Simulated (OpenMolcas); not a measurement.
**GaH2Cl: single-point calculation**

The run: single-point calculation of GaH2Cl, SMILES [Cl][GaH2]. Method and program: HF/cc-pVDZ-DK, RHF (OpenMolcas 26.06).

The geometry comes from this level: GFN2-xTB.

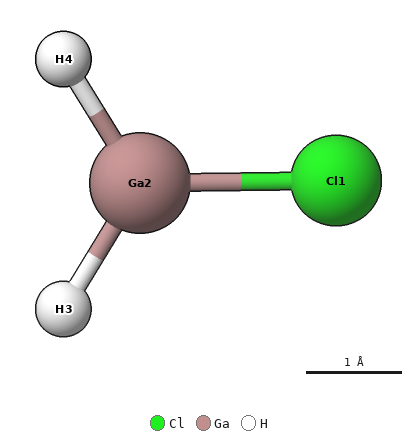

**Figure 1.** The input geometry (ball-and-stick view, seen at a tilt; atoms are numbered from 1 in the order of the input). Sticks mark near contacts. Bond lengths as drawn: Cl–Ga 2.07 Å and Ga–H 1.56 Å.

**Input**
```
* ClGaH2 Hartree-Fock
>>> EXPORT MOLCAS_PRINT=2
&gateway
coord
4
angstrom
Cl      -1.717970       0.526190      -0.773610
Ga       0.098870      -0.030390       0.045260
H        0.626830      -1.497690      -0.079960
H        0.992260       1.001880       0.808320
basis=cc-pVDZ-DK
group=NoSym
&seward
&scf
prorbitals=1 1
```

Launch command:
```bash
export MOLCAS_MEM=1860
pymolcas step1.input > step1.log
```

**Log**
```
--- Start Module: gateway ---

                                              &GATEWAY

                       available to each process: 1.9 GB of memory, 1 thread

++    Symmetry information:
      ---------------------

                    Character Table for C1

                             E
                    a        1  x, y, xy, Rz, z, xz, Ry, yz, Rx, I
--

++    Basis set information:
      ----------------------

      Basis set label: CL.CC-PVDZ-DK.........

      Electronic valence basis set:
      ------------------
      Associated Effective Charge  17.000000 au
      Associated Actual Charge     17.000000 au
      Nuclear Model: Point charge

      Shell  nPrim  nBasis  Cartesian Spherical Contaminant
         s      12       4        X
         p       8       3        X
         d       1       1                 X

      Basis set label: GA.CC-PVDZ-DK.........

      Electronic valence basis set:
      ------------------
      Associated Effective Charge  31.000000 au
      Associated Actual Charge     31.000000 au
      Nuclear Model: Point charge

      Shell  nPrim  nBasis  Cartesian Spherical Contaminant
         s      14       5        X
         p      11       4        X
         d       6       2                 X

      Basis set label: H.CC-PVDZ-DK.........

      Electronic valence basis set:
      ------------------
      Associated Effective Charge   1.000000 au
      Associated Actual Charge      1.000000 au
      Nuclear Model: Point charge

      Shell  nPrim  nBasis  Cartesian Spherical Contaminant
         s       4       2        X
         p       1       1        X
--

++    Molecular structure info:
      -------------------------

                    ************************************************
                    **** Cartesian Coordinates / bohr, angstrom ****
                    ************************************************

     Center  Label                x              y              z                     x              y              z
        1      CL1             -3.246493       0.994355      -1.461911             -1.717970       0.526190      -0.773610
        2      GA2              0.186837      -0.057429       0.085529              0.098870      -0.030390       0.045260
        3      H3               1.184537      -2.830224      -0.151103              0.626830      -1.497690      -0.079960
        4      H4               1.875100       1.893279       1.527503              0.992260       1.001880       0.808320

                    ***************************************
                    *    InterNuclear Distances / bohr    *
                    ***************************************

               1 CL1           2 GA2           3 H3            4 H4
    1 CL1      0.000000
    2 GA2      3.910061        0.000000
    3 H3       5.998304        2.956314        0.000000
    4 H4       5.997947        2.955466        5.060244        0.000000

                    *******************************************
                    *    InterNuclear Distances / angstrom    *
                    *******************************************

               1 CL1           2 GA2           3 H3            4 H4
    1 CL1      0.000000
    2 GA2      2.069115        0.000000
    3 H3       3.174166        1.564414        0.000000
    4 H4       3.173977        1.563965        2.677766        0.000000

                    **************************************
                    *    Valence Bond Angles / degree    *
                    **************************************
                          Atom centers                 Phi
                      3 H3       2 GA2      4 H4       117.73
--

            Nuclear Potential Energy            161.62164255 au

--- Stop Module: gateway /rc=_RC_ALL_IS_WELL_ ---

--- Start Module: seward ---

                                              &SEWARD

                       available to each process: 1.9 GB of memory, 1 thread

               SEWARD will generate:
                  Multipole Moment integrals up to order  2
                  Kinetic Energy integrals
                  Nuclear Attraction integrals (point charge)
                  One-Electron Hamiltonian integrals
                  Velocity integrals
                  Orbital angular momentum around ( -0.9212   0.2820  -0.4139 )
                  Velocity quadrupole around ( -0.9212   0.2820  -0.4139 )
                  Two-Electron Repulsion integrals

                   Integrals are discarded if absolute value <: 1.00E-14
                   Integral cutoff threshold is set to       <: 1.00E-16

            Nuclear Potential Energy            161.62164255 au

      Basis set specifications :
      Symmetry species         a
      Basis functions           55

--- Stop Module: seward /rc=_RC_ALL_IS_WELL_ ---

--- Start Module: scf ---

                                                &SCF

                       available to each process: 1.9 GB of memory, 1 thread

++    Input section:
      --------------

      Header of the integral files:

      Cartesian coordinates in angstrom:
      -----------------------------------------------------
      No.  Label        X            Y            Z
      -----------------------------------------------------
       1   CL1       -1.71797000   0.52619000  -0.77361000
       2   GA2        0.09887000  -0.03039000   0.04526000
       3   H3         0.62683000  -1.49769000  -0.07996000
       4   H4         0.99226000   1.00188000   0.80832000
      -----------------------------------------------------
      Nuclear repulsion energy =  161.62164255
--

++    Orbital specifications:
      -----------------------

      Symmetry species               1
                                     a
      Frozen orbitals                0
      Occupied orbitals             25
      Secondary orbitals            30
      Deleted orbitals               0
      Total number of orbitals      55
      Number of basis functions     55
--

      Molecular charge                           0.000

++    Optimization specifications:
      ----------------------------

      SCF Algorithm: Conventional
      Minimized density differences are used
      Number of density matrices in core                 5
      Maximum number of NDDO SCF iterations            400
      Maximum number of HF SCF iterations              400
      Threshold for SCF energy change             1.00E-09
      Threshold for density matrix                1.00E-04
      Threshold for Fock matrix                   1.50E-04
      Threshold for linear dependence             1.00E-09
      Threshold at which DIIS is turned on        1.50E-01
      Maximum depth in the DIIS procedure                5
      Maximum depth in the BFGS Hessian update          30
      Threshold at which QNR/C2DIIS is turned on  7.50E-02
      Threshold for Norm(delta) (QNR/C2DIIS)      1.00E-03
      All orbitals punched on: SCFORB
--

      Input vectors read from INPORB
      Orbital file label: *Guess orbitals

++ Convergence information
                                   SCF        iterations: Energy and convergence statistics

Iter     Tot. SCF        One-elec.       Two-elec.     Energy      Max Dij or  Max Fij      DNorm      TNorm      AccCon     Time
         Energy          Energy          Energy        Change      Delta Norm                                                in Sec.

 The total and one-electron energies are shifted by a value of      2000. a.u.

   1  -373.457758184 -1632.469929014  1097.390528277   0.00E+00    1.68E-01*   7.74E-01*    1.00E+01   2.73E+02   None         0.
   2  -373.582652919 -1638.645542144  1103.441246672  -1.25E-01*   5.30E-02*   2.33E-02*    2.91E+00   2.74E+02   EDIIS        0.
   3  -373.589561603 -1637.005030165  1101.793826009  -6.91E-03*   9.79E-03*   5.82E-03*    4.18E-01   2.74E+02   c2DIIS       0.
   4  -373.590346774 -1637.476239239  1102.264249912  -7.85E-04*   4.94E-03*   1.56E-03*    9.36E-02   2.74E+02   QNRc2DIIS    0.
   5  -373.590391924 -1637.455144904  1102.243110427  -4.52E-05*   2.57E-03*   5.21E-04*    1.79E-02   2.74E+02   QNRc2DIIS    0.
   6  -373.590398589 -1637.468511293  1102.256470150  -6.67E-06*   2.34E-04    1.09E-04     4.90E-03   2.74E+02   QNRc2DIIS    0.
   7  -373.590398746 -1637.467410350  1102.255369050  -1.58E-07*   1.19E-04    2.64E-05     7.32E-04   2.74E+02   QNRc2DIIS    0.
   8  -373.590398763 -1637.466782160  1102.254740844  -1.63E-08*   2.04E-05    4.14E-06     2.07E-04   2.74E+02   QNRc2DIIS    0.
   9  -373.590398763 -1637.467187403  1102.255146086  -4.68E-10    4.08E-06    1.55E-06     5.93E-05   2.74E+02   QNRc2DIIS    0.

       Convergence after   9 Iterations
--

 *****************************************************************************************************************************
 *                                             SCF/KS-DFT Program, Final results                                             *
 *                                                       Final Results                                                       *
 *****************************************************************************************************************************

::    Total SCF energy                              -2373.5903987632
      One-electron energy                           -3637.4671874026
      Two-electron energy                            1102.2551460858
      Nuclear repulsion energy                        161.6216425536
      Kinetic energy (interpolated)                  2523.6567349111
      Virial theorem                                    0.9405361537
      Total spin, S(S+1)                                0.0000000000
      Total spin, S                                     0.0000000000
      Max non-diagonal density matrix element           0.0000040747
      Max non-diagonal Fock matrix element              0.0000001163

      All orbitals with orbital energies smaller than  E(LUMO)+0.5 are printed

++    Molecular orbitals:
      -------------------

      Title: SCF orbitals

      Molecular orbitals for symmetry species 1: a

          Orbital            1         2         3         4         5         6         7         8         9        10
          Energy         -373.6723 -104.5570  -47.4545  -42.2653  -42.2624  -42.2621  -10.5216   -7.9990   -7.9968   -7.9964
          Occ. No.          2.0000    2.0000    2.0000    2.0000    2.0000    2.0000    2.0000    2.0000    2.0000    2.0000

          Orbital           11        12        13        14        15        16        17        18        19        20
          Energy           -6.3226   -4.5039   -4.4999   -4.4967   -1.2320   -1.2233   -1.2184   -1.2180   -1.2180   -1.0738
          Occ. No.          2.0000    2.0000    2.0000    2.0000    2.0000    2.0000    2.0000    2.0000    2.0000    2.0000

          Orbital           21        22        23        24        25        26        27        28        29        30
          Energy           -0.6133   -0.4902   -0.4899   -0.4710   -0.4199    0.0402    0.1256    0.1723    0.1939    0.2716
          Occ. No.          2.0000    2.0000    2.0000    2.0000    2.0000    0.0000    0.0000    0.0000    0.0000    0.0000

          Orbital           31        32        33        34        35        36        37
          Energy            0.3497    0.3549    0.3878    0.4372    0.4770    0.5255    0.5255
          Occ. No.          0.0000    0.0000    0.0000    0.0000    0.0000    0.0000    0.0000

--

++    Molecular charges:
      ------------------

      Mulliken charges per centre and basis function type
      ---------------------------------------------------

                CL1     GA2     H3      H4
      1s       1.9994  2.0000  1.3080  1.3082
      2s       2.0188  1.9988  0.0000  0.0000
      2px      2.0005  1.9999  0.0000  0.0000
      2pz      2.0004  1.9999  0.0000  0.0000
      2py      2.0004  1.9999  0.0000  0.0000
      3s       1.8368  2.0168  0.0000  0.0000
      3px      1.6955  2.0045  0.0000  0.0000
      3pz      1.8060  2.0028  0.0000  0.0000
      3py      1.8656  2.0030  0.0000  0.0000
      4s       0.0000  1.2787  0.0000  0.0000
      3d2+     0.0000  1.9838  0.0000  0.0000
      3d1+     0.0000  1.9837  0.0000  0.0000
      3d0      0.0000  1.9838  0.0000  0.0000
      3d1-     0.0000  1.9838  0.0000  0.0000
      3d2-     0.0000  1.9840  0.0000  0.0000
      4px      0.0000  0.6453  0.0000  0.0000
      4pz      0.0000  0.3489  0.0000  0.0000
      4py      0.0000  1.1282  0.0000  0.0000
      *s       0.0682 -0.3505 -0.1471 -0.1473
      *px     -0.0425 -0.2695  0.0016  0.0034
      *pz      0.0332 -0.1471  0.0005  0.0024
      *py      0.0370 -0.5048  0.0077  0.0041
      *d2+     0.0055  0.0618  0.0000  0.0000
      *d1+     0.0055  0.0442  0.0000  0.0000
      *d0      0.0021  0.0336  0.0000  0.0000
      *d1-     0.0011  0.0336  0.0000  0.0000
      *d2-     0.0040  0.0733  0.0000  0.0000
      Total   17.3378 30.3206  1.1708  1.1708

      N-E     -0.3378  0.6794 -0.1708 -0.1708

      Total electronic charge=   50.000000

      Total            charge=   -0.000000
--

++    Molecular properties:
      ---------------------

      Charge (e):
                      =   -0.0000
      Dipole Moment (debye):
      Origin of the operator (angstrom)=   -0.4875    0.1492   -0.2190
                   X=  1.1740E+00               Y= -3.5990E-01               Z=  5.3323E-01           Total=  1.3387E+00
      Quadrupole Moment (debye*angstrom):
      Origin of the operator (angstrom)=   -0.4875    0.1492   -0.2190
                  XX= -3.2570E+01              XY=  8.0108E-01              XZ= -2.5033E+00              YY= -3.2918E+01
                  YZ= -1.0815E+00              ZZ= -2.9110E+01
      In traceless form (debye*angstrom)
                  XX= -1.5563E+00              XY=  1.2016E+00              XZ= -3.7549E+00              YY= -2.0779E+00
                  YZ= -1.6223E+00              ZZ=  3.6342E+00
--

--- Stop Module: scf /rc=_RC_ALL_IS_WELL_ ---

.##################.
.# Happy landing! #.
.##################.

    Timing: Wall=1.85 User=1.39 System=0.41
```

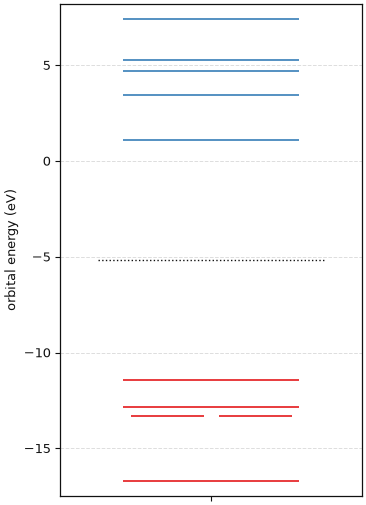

**Figure 2.** Orbital energies near the frontier; the dotted line parts filled from empty levels, and levels within 0.02 eV of each other stand side by side. Highest filled −11.43 eV, lowest empty 1.09 eV, 12.52 eV apart.

**Results in brief**

| quantity | value |
| --- | --- |
| outcome | converged |
| total energy | −2373.590399 hartree |
| basis functions | 55 |
| HOMO | −11.43 eV |
| LUMO | 1.09 eV |
| dipole moment | 1.34 debye |
| hardware | 1 thread of Arm Neoverse V2, 24 GiB of memory available, shared host |
| wall time | 2 s |
| peak memory | 0.39 GiB |

**Notes**

These settings are looser than, or depart from, a standard set-up, so the numbers are not reference values for this system. The record of the run, not the program, notes: basis set made for a relativistic Hamiltonian, run without one.
